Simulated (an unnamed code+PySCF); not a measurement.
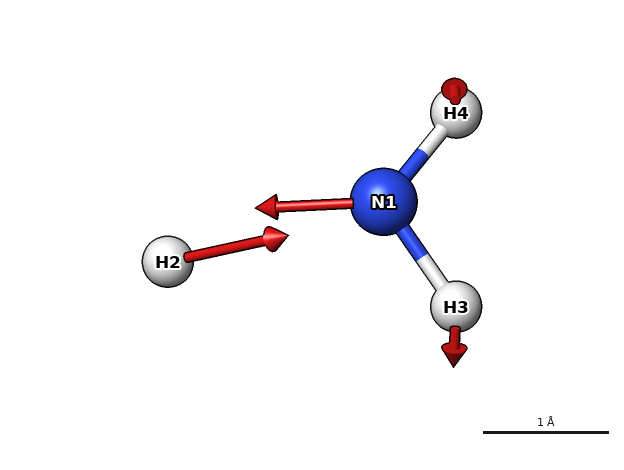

Figure made from data computed with the unnamed code+PySCF.

Arrows show the forces on the atoms, 0.4 Å of arrow for 1 eV/Å; forces under a tenth of the largest aren't drawn. Level of theory: R-PBE0/6-31G (unnamed code).

On which atom is the force largest, and how large is it?

On H2: 2.58 eV/Å.

List the force components in the frame of the picture (x right, y up, z towards the viewer), in eV/Å.

```
atom     Fx     Fy     Fz
  N1  −1.98  −0.10  −0.32
  H2   2.06   0.45   1.49
  H3  −0.04  −0.81  −0.39
  H4  −0.04   0.46  −0.78
```
